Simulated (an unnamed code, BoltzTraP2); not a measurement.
## Strain and the band edges of CsKF2 (invented, CuAu-ordered zincblende type)

What does a small strain do to the gap and valleys of CsKF2 (invented, CuAu-ordered zincblende type)? The cell was relaxed beforehand at this level; its volume lies 3.3 % under that of the starting entry.

Method: DFT PBE, scalar-relativistic, plane waves, PAW, in the unnamed code.

### Step 1. Starting point

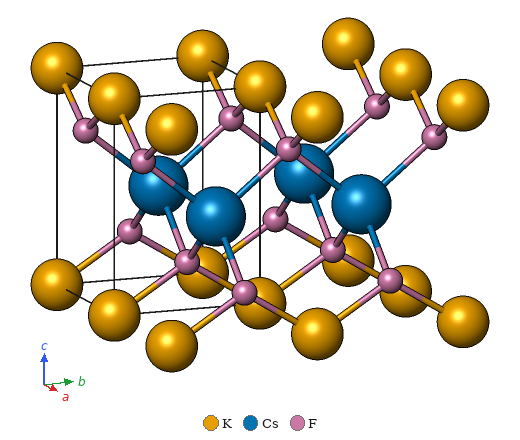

The cell as given, slightly off an axis (potassium orange, caesium blue, fluorine pink). 2×2×1 cells are drawn. Some periodic images of atoms are drawn too.

### Step 2. Tight relaxation

The runs that follow take small differences, which need a base closer to rest than an ordinary relaxation gives.

input.yaml reads:

```yaml
crystal:
  lattice:
    - [4.4476447792, 0.0, 0.0]
    - [0.0, 4.4476447792, 0.0]
    - [0.0, 0.0, 6.2966908614]
  atoms:
    - { symbol: K, position: [0.0, 0.0, 0.0] }
    - { symbol: Cs, position: [0.5, 0.5, 0.5] }
    - { symbol: F, position: [0.0, 0.5, 0.2180778821] }
    - { symbol: F, position: [0.5, 0.0, 0.7819221179] }
kpoints:
  mp_grid: { grid: [6, 6, 4] }
hamiltonian:
  xc: pbe
scf:
  occupations: { method: fixed }
output:
  forces: true
  stress: true
  eigenvalues: true
relax:
  adjacent_minimum: "off"
  f_tol: 0.001
  max_steps: 60
  cell: { stress_tol: 0.01 }
```

Launch:

```sh
> dft run input.yaml --threads 2 --pin off --max-ram 5120MiB --backend cpu --events-out ev --progress --plain --runs-dir out
```

Numbers of over 12 decimals in the logs are rounded to 6 here.

The program printed:

```text
Engine: dft, aarch64-unknown-linux-gnu
Pseudopotentials: kind: paw
Pseudopotential: K, paw, valence charge 9, recommended cutoff 420 eV (normal), K.paw
Pseudopotential: Cs, paw, valence charge 9, recommended cutoff 420 eV (normal), Cs.paw
Pseudopotential: F, paw, valence charge 7, recommended cutoff 420 eV (normal), F.paw
Functional definition: PBE
  parameter kappa = 0.804
[...]
F+E_penalty+E_count = -8830.12825462 eV   max|allowed force component| = 4.071e-4 eV/Å   (the final SCF, on the basis selected at the relaxed cell)
  cell:  # Å, volume = 124.4948 Å³
    - [4.446686, 0.0, 0]
    - [0.0, 4.446686, 0.0]
    - [0, 0.0, 6.296197]
  atoms:
    - { symbol: K, position: [0, 0.0, 0] }
    - { symbol: Cs, position: [0.5, 0.5, 0.5] }
    - { symbol: F, position: [0, 0.5, 0.218079] }
    - { symbol: F, position: [0.5, 0.0, 0.781921] }
[key lines of the parts left out:]
SCF converged after 6 iterations
Free energy (F): -8830.128255 eV
Fermi energy:    0.383862 eV
P = ⅓ Tr σ = -0.0006 GPa (-0.006 kbar)
```

The job ended after 12 s (2 threads of Arm Neoverse V2, shared host; peak memory 0.37 GiB).

Little changed from the start: no atom moved by 0.005 Å and no cell edge by 0.1 %.

This step gave:

- free energy: -8830.1283 eV
- pressure: -6.16e-4 GPa
- energy per atom: -2207.5321 eV
- volume per atom: 31.12 Å³
- VBM k: -0.5, -0.5, 0
- CBM k: 0, 0, 0
- gap on the ground-state mesh: 4.545 eV
- direct gap on the ground-state mesh: 4.788 eV

### Step 3. Effective masses

The curvature is taken from levels at small steps around each extremum, in 13 directions and at two step lengths.

input.yaml reads:

```yaml
crystal:
  lattice:
    - [4.4466862271, 0.0, 0.0]
    - [0.0, 4.4466862271, 0.0]
    - [0.0, 0.0, 6.2961968927]
  atoms:
    - { symbol: K, position: [0.0, 0.0, 0.0] }
    - { symbol: Cs, position: [0.5, 0.5, 0.5] }
    - { symbol: F, position: [0.0, 0.5, 0.2180786511] }
    - { symbol: F, position: [0.5, 0.0, 0.7819213489] }
kpoints:
  mp_grid: { grid: [6, 6, 4] }
hamiltonian:
  xc: pbe
scf:
  occupations: { method: gaussian, width: 0.01 }
  n_extra_bands: 10
output:
  eigenvalues: true
  eigenstates:
    kpoints:
      - [0.0, 0.0, 0.0]
      - [0.005661697, 0.0, 0.0]
      - [0.0, 0.005661697, 0.0]
      - [0.0, 0.0, 0.008016567]
      - [0.004003424, 0.004003424, 0.0]
      - [0.004003424, -0.004003424, 0.0]
      - [0.004003424, 0.0, 0.005668569]
      - [0.004003424, 0.0, -0.005668569]
      [... 98 more points cut here ...]
checkpoint:
  read: start.run
  write: ck
  compress: false
  write_wavefunctions: false
  write_every: 100000
```

The program printed:

```text
Warning: checkpoint.read: basis.xc_grid differs: saved 2, current 1 (points along each axis for each point of the dense box; where the key is left out runs that use forces, runs that use the stress, dielectric runs by a finite field, finite-displacement phonons, runs of phonons.displacement_patterns under a GGA or a meta-GGA, phonons by method: dfpt, dielectric runs by the response, runs on support functions, runs on [...]
[...]
--- Band table (eV; the first three rows and the last of 30) ---
  k-point 0: bands = [... 12 lower, -0.1589, -0.1153, 0.1414, 0.1414, 4.9284, 7.1993, 7.3473, 10.3674, ... 6 higher]
  k-point 1: bands = [... 12 lower, -0.1345, -0.1345, 0.1153, 0.1153, 5.2901, 7.0716, 7.5663, 9.4956, ... 6 higher]
  k-point 2: bands = [... 12 lower, -0.1039, -0.1039, 0.0822, 0.0822, 5.8961, 6.6448, 8.1625, 8.4492, ... 6 higher]
  k-point 29: bands = [... 12 lower, -0.0808, 0.1518, 0.1518, 0.2447, 6.7164, 7.5706, 7.5706, 8.7606, ... 6 higher]
[key lines of the parts left out:]
SCF converged after 3 iterations
Free energy (F): -8830.128488 eV
Fermi energy:    2.656088 eV
```

It took 17 s on 2 threads; peak memory 0.43 GiB; 35 s of CPU time.

Numbers from this step:

```
free energy                         : -8830.1285 eV
gap                                 : 4.545 eV
direct gap on the ground-state mesh : 4.787 eV
least direct gap at the extrema     : 4.787 eV
```

Principal masses from central differences at 0.008 and 0.03 1/Å; none where several bands meet, where no mass tensor could be fitted or where the gap at the point is too small for a parabola. Band extrema:

```tsv
band	point	k1	k2	k3	valleys in the zone	degeneracy	E - E_VBM (eV)	direct gap there (eV)	m1 (m_e)	m2 (m_e)	m3 (m_e)	DOS mass of one valley (m_e)	conductivity mass (m_e)	non-parabolicity (1/eV)
conduction	Γ	0	0	0	1	1	4.545	4.787	0.543	0.543	0.611	0.565	0.564	-
valence	M	-0.5	-0.5	0	1	1	0	6.182	4	4.31	4.31	4.2	4.2	-
```

The refined gap is 4.545 eV, within a few meV of the value on the ground-state mesh. Spin–orbit coupling is left out, and with these heavy atoms it can move the edges and change the masses.

### Step 4. Strained cell: uniform, +0.5 %

Uniform scaling of the cell gives the volume potentials and the stiffness against it.

The cell differs from the one that the last finished run ended in (a 4.447 → 4.469 Å, b 4.447 → 4.469 Å, c 6.296 → 6.328 Å).

input.yaml reads:

```yaml
crystal:
  lattice:
    - [4.4689196583, 0.0, 0.0]
    - [0.0, 4.4689196583, 0.0]
    - [0.0, 0.0, 6.3276778771]
  atoms:
    - { symbol: K, position: [0.0, 0.0, 0.0] }
    - { symbol: Cs, position: [0.5, 0.5, 0.5] }
    - { symbol: F, position: [0.0, 0.5, 0.2180786511] }
    - { symbol: F, position: [0.5, 0.0, 0.7819213489] }
kpoints:
  mp_grid: { grid: [4, 4, 4] }
hamiltonian:
  xc: pbe
scf:
  occupations: { method: gaussian, width: 0.01 }
  n_extra_bands: 7
output:
  forces: true
  stress: true
  eigenvalues: true
  eigenstates: { kpoints: [[0.0, 0.0, 0.0], [0.5, 0.5, 0.0]] }
  write_potential: true
  volumetric_format: npy
relax:
  adjacent_minimum: "off"
  f_tol: 0.002
  max_steps: 30
```

The program printed:

```text
[...]
k-point 17: bands = [... 12 lower, -0.1498, 0.0724, 0.0724, 0.1598, 6.6206, 7.4535, 7.4535, 8.6346, ... 3 higher]
--- Relaxed structure (3 steps of the walk, 2 accepted, 0 SCFs on fresh bases) ---
  F+E_penalty+E_count = -8830.12693166 eV   max|allowed force component| = 4.209e-6 eV/Å
  atoms:
    - { symbol: K, position: [0, 0.0, 0.0] }
    - { symbol: Cs, position: [0.5, 0.5, 0.5] }
    - { symbol: F, position: [0, 0.5, 0.218458] }
    - { symbol: F, position: [0.5, 0.0, 0.781542] }
[key lines of the parts left out:]
SCF converged after 5 iterations
Free energy (F): -8830.126932 eV
Fermi energy:    2.554663 eV
P = ⅓ Tr σ = -0.2471 GPa (-2.471 kbar)
```

Run time: 8.1 s. Hardware: 2 threads; peak memory 0.36 GiB; 16 s of CPU time.

Hardly anything moved in the relaxation; the energy changed by under 0.2 meV an atom.

A gap read on the k-mesh alone can miss the band edges.

From the run's Fermi level; bands 1 to 16 are filled. Levels at the listed points:

```tsv
k1	k2	k3	band 14 (eV)	band 15 (eV)	band 16 (eV)	band 17 (eV)	band 18 (eV)	band 19 (eV)
0	0	0	-2.738	-2.493	-2.493	2.259	4.537	4.683
0.5	0.5	0	-2.501	-2.501	-2.259	3.915	4.992	4.992
```

The pressure is -0.25 GPa.

### Step 5. Strained cell: uniform, -0.5 %

The same strain reversed: the difference of the two runs gives the linear term.

The cell differs from the one that the last finished run ended in (a 4.469 → 4.424 Å, b 4.469 → 4.424 Å, c 6.328 → 6.265 Å).

Changes to input.yaml since step 4:

```diff
@@ -2,5 +2,5 @@
   lattice:
-    - [4.4689196583, 0.0, 0.0]
-    - [0.0, 4.4689196583, 0.0]
-    - [0.0, 0.0, 6.3276778771]
+    - [4.424452796, 0.0, 0.0]
+    - [0.0, 4.424452796, 0.0]
+    - [0.0, 0.0, 6.2647159082]
   atoms:
```

The program printed:

```text
[...]
Crystal: 4 atoms, lattice volume = 122.637 Å³
Basis set: ecut = 420 eV, 2429 PW (Γ), exchange–correlation on 60×60×90 points (8 copies of the dense FFT grid, shifted against one another)
Bands: 23, of which v1, the nominal top of the filled ones, is band 16 counted from 1 (15 counted from 0)
Symmetry: 8 space group operations
[...]
k-point 17: bands = [... 12 lower, -0.0099, 0.2335, 0.2335, 0.3321, 6.8134, 7.6943, 7.6943, 8.8899, ... 3 higher]
--- Relaxed structure (3 steps of the walk, 2 accepted, 0 SCFs on fresh bases) ---
  F+E_penalty+E_count = -8830.12688110 eV   max|allowed force component| = 4.647e-5 eV/Å
  atoms:
    - { symbol: K, position: [0, 0.0, 0.0] }
    - { symbol: Cs, position: [0.5, 0.5, 0.5] }
    - { symbol: F, position: [0, 0.5, 0.217659] }
    - { symbol: F, position: [0.5, 0.0, 0.782341] }
[key lines of the parts left out:]
SCF converged after 5 iterations
Free energy (F): -8830.126881 eV
Fermi energy:    2.761296 eV
P = ⅓ Tr σ = 0.2662 GPa (2.662 kbar)
```

The job ended after 8 s (2 threads; peak memory 0.35 GiB).

Hardly anything moved in the relaxation; the energy changed by under 0.2 meV an atom.

From the run's Fermi level; bands 1 to 16 are filled. Levels at the listed points:

```tsv
k1	k2	k3	band 14 (eV)	band 15 (eV)	band 16 (eV)	band 17 (eV)	band 18 (eV)	band 19 (eV)
0	0	0	-2.806	-2.538	-2.538	2.286	4.548	4.7
0.5	0.5	0	-2.547	-2.547	-2.286	3.901	5.026	5.026
```

The pressure is 0.27 GPa.

### Step 6. Strained cell: along x, +0.5 %

A stretch along x gives the potentials and stresses for that axis.

The cell differs from the one that the last finished run ended in (a 4.424 → 4.469 Å, b 4.424 → 4.447 Å, c 6.265 → 6.296 Å).

Changes to input.yaml since step 5:

```diff
@@ -2,5 +2,5 @@
   lattice:
-    - [4.424452796, 0.0, 0.0]
-    - [0.0, 4.424452796, 0.0]
-    - [0.0, 0.0, 6.2647159082]
+    - [4.4689196583, 0.0, 0.0]
+    - [0.0, 4.4466862271, 0.0]
+    - [0.0, 0.0, 6.2961968927]
   atoms:
```

The program printed:

```text
[...]
Crystal: 4 atoms, lattice volume = 125.117 Å³
Basis set: ecut = 420 eV, 2477 PW (Γ), exchange–correlation on 60×60×90 points (8 copies of the dense FFT grid, shifted against one another)
Bands: 23, of which v1, the nominal top of the filled ones, is band 16 counted from 1 (15 counted from 0)
Symmetry: 4 space group operations
[...]
k-point 26: bands = [... 12 lower, -0.1029, 0.1247, 0.1274, 0.2156, 6.6872, 7.5301, 7.5328, 8.7209, ... 3 higher]
--- Relaxed structure (4 steps of the walk, 4 accepted, 0 SCFs on fresh bases) ---
  F+E_penalty+E_count = -8830.12809487 eV   max|allowed force component| = 8.488e-5 eV/Å
  atoms:
    - { symbol: K, position: [0.0, 0.0, -0.000425293] }
    - { symbol: Cs, position: [0.5, 0.5, 0.499437] }
    - { symbol: F, position: [0.0, 0.5, 0.218584] }
    - { symbol: F, position: [0.5, 0.0, 0.782405] }
[key lines of the parts left out:]
SCF converged after 5 iterations
Free energy (F): -8830.128095 eV
Fermi energy:    2.622094 eV
P = ⅓ Tr σ = -0.0853 GPa (-0.853 kbar)
```

Run time: 15 s. Hardware: 2 threads; peak memory 0.37 GiB.

Hardly anything moved in the relaxation; the energy changed by under 0.2 meV an atom.

From the run's Fermi level; bands 1 to 16 are filled. Levels at the listed points:

```tsv
k1	k2	k3	band 14 (eV)	band 15 (eV)	band 16 (eV)	band 17 (eV)	band 18 (eV)	band 19 (eV)
0	0	0	-2.76	-2.507	-2.507	2.268	4.545	4.692
0.5	0.5	0	-2.516	-2.515	-2.268	3.912	4.999	5.007
```

### Step 7. Strained cell: along x, -0.5 %

The same strain reversed: the difference of the two runs gives the linear term.

The cell differs from the one that the last finished run ended in (a 4.469 → 4.424 Å).

Changes to input.yaml since step 6:

```diff
@@ -2,3 +2,3 @@
   lattice:
-    - [4.4689196583, 0.0, 0.0]
+    - [4.424452796, 0.0, 0.0]
     - [0.0, 4.4466862271, 0.0]
```

The program printed:

```text
[...]
Crystal: 4 atoms, lattice volume = 123.872 Å³
Basis set: ecut = 420 eV, 2461 PW (Γ), exchange–correlation on 60×60×90 points (8 copies of the dense FFT grid, shifted against one another)
Bands: 23, of which v1, the nominal top of the filled ones, is band 16 counted from 1 (15 counted from 0)
Symmetry: 4 space group operations
[...]
k-point 26: bands = [... 12 lower, -0.0580, 0.1770, 0.1793, 0.2740, 6.7449, 7.6132, 7.6159, 8.8020, ... 3 higher]
--- Relaxed structure (5 steps of the walk, 5 accepted, 0 SCFs on fresh bases) ---
  F+E_penalty+E_count = -8830.12811464 eV   max|allowed force component| = 4.145e-4 eV/Å
  atoms:
    - { symbol: K, position: [0.0, 0.0, 0.000449474] }
    - { symbol: Cs, position: [0.5, 0.5, 0.500558] }
    - { symbol: F, position: [0.0, 0.5, 0.217505] }
    - { symbol: F, position: [0.5, 0.0, 0.781488] }
[key lines of the parts left out:]
SCF converged after 3 iterations
Free energy (F): -8830.128115 eV
Fermi energy:    2.691522 eV
P = ⅓ Tr σ = 0.0863 GPa (0.863 kbar)
```

Wall time 18 s (2 threads); peak memory 0.38 GiB; 36 s of CPU time.

Hardly anything moved in the relaxation; the energy changed by under 0.2 meV an atom.

From the run's Fermi level; bands 1 to 16 are filled. Levels at the listed points:

```tsv
k1	k2	k3	band 14 (eV)	band 15 (eV)	band 16 (eV)	band 17 (eV)	band 18 (eV)	band 19 (eV)
0	0	0	-2.783	-2.523	-2.523	2.277	4.54	4.691
0.5	0.5	0	-2.533	-2.532	-2.277	3.905	5.011	5.019
```

[end of part 1 of 2]

[Launcher and loader lines and one remark on files are left out of these logs.]

[Logs are printed without paths, hosts, clocks, repeated set-up lines and the standing remarks that a program may print on its own settings, such as how far it seeks lower states.]

[Hosts, paths, dates, database ids (printed as entryN), source tags and the programs' standing remarks are cut or masked in the printed files.]
